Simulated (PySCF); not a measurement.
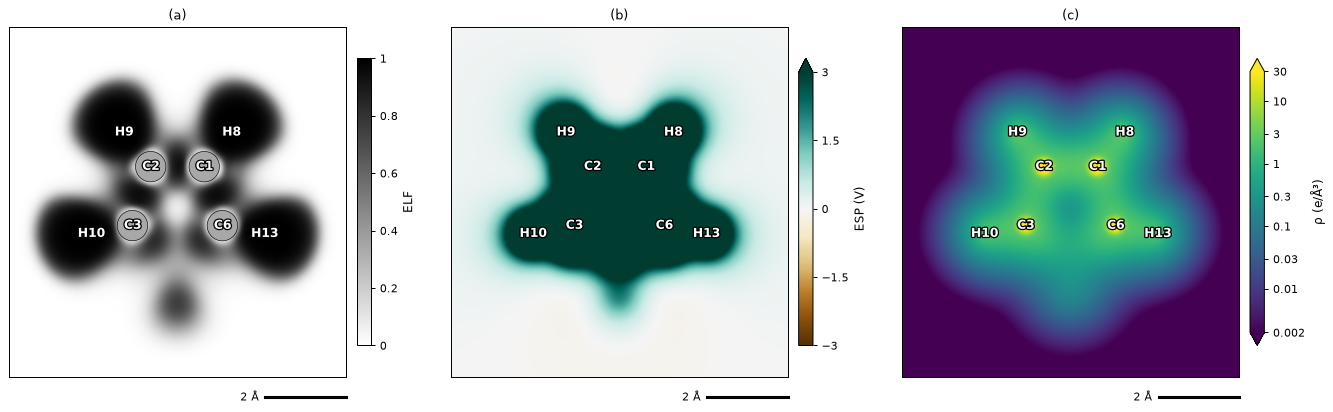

Figure 1: C$_{7}$H$_{8}$ (Norbornadiene). (a) ELF; (b) molecular electrostatic potential; (c) electron density on the plane of atoms C1, C2 and H9. Grey discs cover the atomic cores in the ELF map.

Geometry: PBE0-D3(BJ)/def2-TZVP.

These are results of PBE0/pcSseg-2, SCF density, gas phase, non-relativistic (PySCF), not measurements.

Input file:

```
{"job": {"kind": "nmr", "xc": "PBE0", "basis": "pcSseg-2"}, "charge": 0, "multiplicity": 1}
C      0.947665     0.604659    -0.352249
C      0.854830    -0.720133    -0.340888
C     -0.518376    -1.071689     0.239482
C     -1.571838    -0.553939    -0.744209
C     -1.479804     0.770930    -0.755709
C     -0.363239     1.152328     0.221169
C     -0.614896     0.061066     1.288289
H      1.752103     1.214246    -0.739965
H      1.566654    -1.441328    -0.718101
H     -0.646272    -2.095691     0.584945
H     -2.210769    -1.182462    -1.348666
H     -2.027468     1.472650    -1.369613
H     -0.346150     2.190081     0.548429
H     -1.601316     0.133297     1.750382
H      0.171253     0.012199     2.044271
```

Run with:

```sh
OMP_NUM_THREADS=1 python probes_run.py task.json out
```

> Interpret the plot.

Atoms in the plane: C and H.
C–C (1.33 Å): ρ is about 2.4 e/Å³ halfway; the ELF peaks at about 0.95 between the atoms: a multiple bond.
C–H (1.08 Å): ρ at the midpoint is about 2 e/Å³; the ELF climbs to about 1 towards the hydrogen, as it does in any bond to H; an ordinary covalent bond to hydrogen.
C–C (1.53 Å): ρ is about 1.6 e/Å³ halfway; the ELF peaks at about 0.95 between the atoms (a covalent bond).
The potential has no marked negative region in this plane.

Cost: the PBE0/pcSseg-2 NMR shielding run behind this (15 atoms in its input) took 77 s on one thread of Arm Neoverse V1, with a peak memory of 1.6 GiB. The host was shared with other jobs, which can slow a run.
